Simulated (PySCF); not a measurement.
# C3H10OSi2: NMR shielding calculation

The run: NMR shielding calculation of C3H10OSi2, SMILES [SiH3]O[SiH]1CCC1. Method and program: GIAO PBE0/pcSseg-1 NMR shielding, non-relativistic, gas phase (PySCF 2.14.0).

The geometry comes from this level: GFN2-xTB. Figures and captions count atoms from 1; the log counts them from 0 in places.

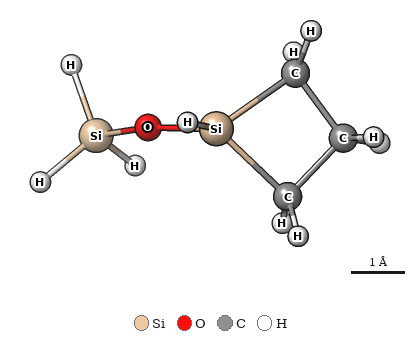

*The structure (ball-and-stick view, seen at a tilt).*

Bond lengths as drawn: C–C 1.54 Å, C–H 1.09 Å, C–Si 1.91 Å, H–Si 1.46 Å and O–Si 1.62 Å.

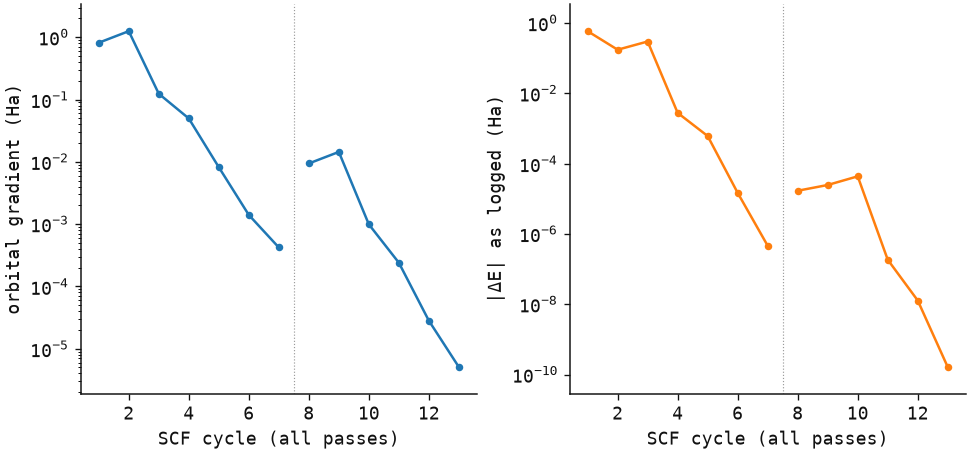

*Convergence of the self-consistent field: orbital gradient and size of the energy change against the SCF cycle. The dotted line marks the change from a coarse to the final integration grid.*

The first 7 cycles use a coarse grid, the final grid takes over at cycle 8, and the field converges after 13 cycles in all.

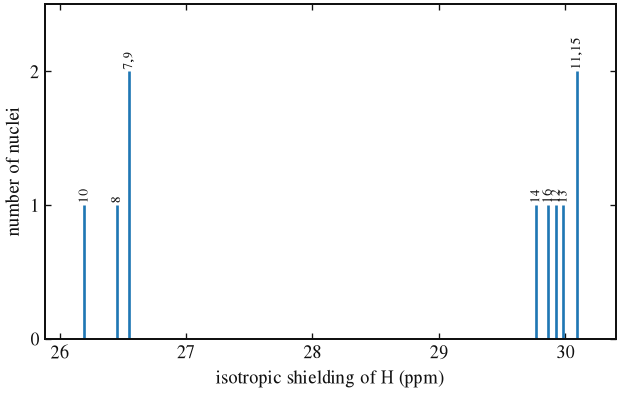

*Isotropic shieldings of the hydrogen nuclei in this fixed geometry, labelled by atom number; shielding grows to the right, so chemical shift grows to the left.*

The least shielded is H10 (26.2 ppm), the most shielded H15 (30.1 ppm).

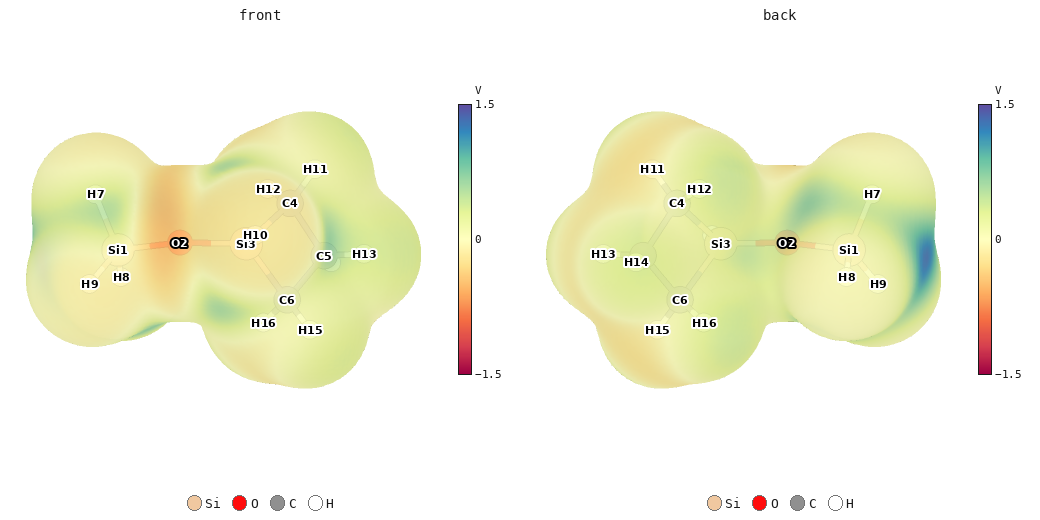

*The electrostatic potential painted on the density surface at 0.001 e/bohr³, seen face on and from behind; the colour scale runs from red (negative) to blue (positive).*

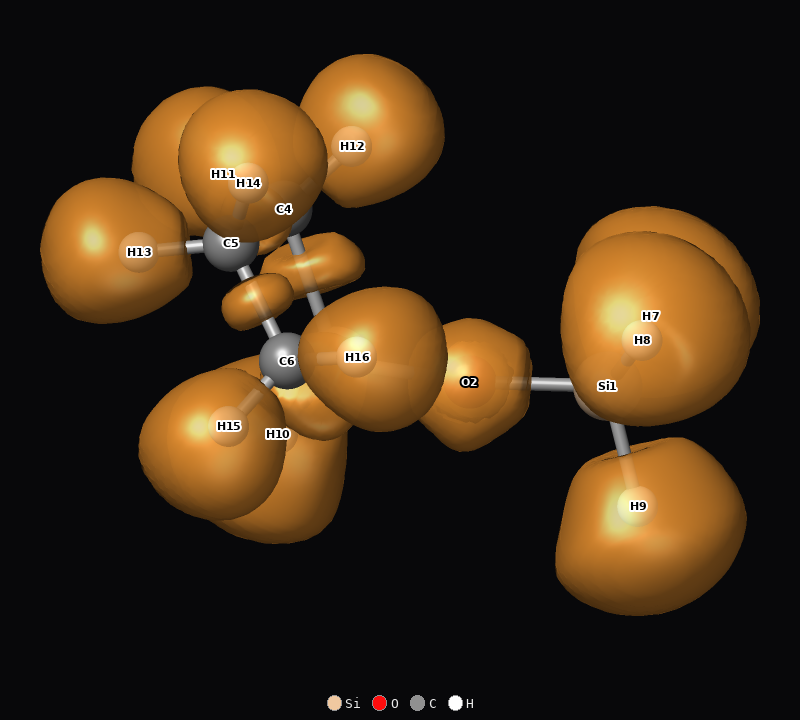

*Isosurface of the electron localisation function at 0.8 (orange), seen at an oblique angle. Only the valence region is drawn (cores and ρ < 0.01 e/Å³ removed).*

Si–O (1.62 Å): the ELF peaks at about 0.85 between the atoms (a shared but strongly polarised pair).

The input and output of the run follow.

### The input
```
{"job": {"kind": "nmr", "xc": "PBE0", "basis": "pcSseg-1"}, "charge": 0, "multiplicity": 1}
Si     2.964824    -0.130735     0.575067
O      1.598659     0.200486    -0.233060
Si     0.044666     0.284842    -0.678966
C     -1.193665     1.166237     0.474479
C     -2.103492    -0.079918     0.469155
C     -1.139128    -1.114330    -0.148300
H      3.533607     1.164327     0.941834
H      2.637815    -0.932974     1.753572
H      3.798578    -0.871607    -0.368230
H      0.103982     0.673237    -2.084243
H     -1.687565     2.066821     0.118514
H     -0.807301     1.380293     1.469673
H     -2.962645     0.076586    -0.181373
H     -2.471746    -0.356857     1.456032
H     -1.597816    -1.734851    -0.914141
H     -0.726369    -1.782612     0.606058
```

The first line tells a small driver script what to run in PySCF; the rest is the geometry in Å.

Launched with:
```bash
OMP_NUM_THREADS=1 python <driver script> task.json out
```

### Output
```
coarse grid: 13792 points
cycle   1  E = -773.9099635359  dE =  5.877e-01  |g| = 8.160e-01  |ddm| = 3.592e+00
cycle   2  E = -773.7356726236  dE =  1.743e-01  |g| = 1.251e+00  |ddm| = 1.625e+00
cycle   3  E = -774.0344044186  dE = -2.987e-01  |g| = 1.239e-01  |ddm| = 1.138e+00
cycle   4  E = -774.0371880347  dE = -2.784e-03  |g| = 4.971e-02  |ddm| = 1.465e-01
cycle   5  E = -774.0377982063  dE = -6.102e-04  |g| = 8.203e-03  |ddm| = 4.807e-02
cycle   6  E = -774.0378129517  dE = -1.475e-05  |g| = 1.404e-03  |ddm| = 1.008e-02
cycle   7  E = -774.0378134130  dE = -4.613e-07  |g| = 4.217e-04  |ddm| = 1.764e-03
final grid: 122408 points
cycle   8  E = -774.0831410717  dE = -1.694e-05  |g| = 9.406e-03  |ddm| = 1.981e-02
cycle   9  E = -774.0831163758  dE =  2.470e-05  |g| = 1.441e-02  |ddm| = 1.815e-02
cycle  10  E = -774.0831598982  dE = -4.352e-05  |g| = 9.910e-04  |ddm| = 1.148e-02
cycle  11  E = -774.0831600831  dE = -1.848e-07  |g| = 2.400e-04  |ddm| = 9.440e-04
cycle  12  E = -774.0831600958  dE = -1.276e-08  |g| = 2.816e-05  |ddm| = 2.324e-04
cycle  13  E = -774.0831600960  dE = -1.630e-10  |g| = 5.071e-06  |ddm| = 3.539e-05
converged SCF energy = -774.0831600960

GIAO shielding tensors (ppm)
atom      isotropic    diamagn.    paramagn.     s11        s22        s33       span
  0 Si     393.184     879.516    -486.332    356.427    362.068    461.056    104.629
  1 O      298.664     398.140     -99.475    222.174    321.457    352.363    130.190
  2 Si     352.729     878.815    -526.086    317.356    340.018    400.813     83.457
  3 C      161.575     256.228     -94.653    125.720    172.857    186.148     60.427
  4 C      171.998     251.241     -79.243    163.370    170.662    181.962     18.592
  5 C      162.453     256.041     -93.589    125.764    173.976    187.618     61.854
  6 H       26.545      28.597      -2.051     23.120     24.888     31.628      8.509
  7 H       26.453      29.829      -3.377     22.846     25.520     30.991      8.145
  8 H       26.550      28.371      -1.821     22.987     24.909     31.756      8.769
  9 H       26.196      29.159      -2.964     21.895     25.320     31.372      9.477
 10 H       30.072      31.227      -1.156     25.605     28.014     36.596     10.992
 11 H       29.928      32.827      -2.898     26.828     28.164     34.794      7.967
 12 H       29.984      30.882      -0.898     25.837     28.345     35.770      9.934
 13 H       29.768      30.654      -0.887     25.419     27.425     36.459     11.041
 14 H       30.108      31.492      -1.384     25.595     28.037     36.691     11.096
 15 H       29.864      33.080      -3.216     26.740     28.203     34.647      7.907
```

### Results in brief

| quantity | value |
| --- | --- |
| outcome | converged |
| total energy | −774.083160 hartree |
| HOMO | −7.61 eV |
| LUMO | 0.34 eV |
| dipole moment | 0.52 D |
| isotropic shielding, Si | 352.7 to 393.2 ppm |
| isotropic shielding, O | 298.7 ppm |
| isotropic shielding, C | 161.6 to 172.0 ppm |
| isotropic shielding, H | 26.2 to 30.1 ppm |
| hardware | 1 CPU thread, shared host |
| wall time | 25 s |
| peak memory | 0.74 GiB |

Hardware: one thread of Arm Neoverse V1. The machine was shared with other jobs.
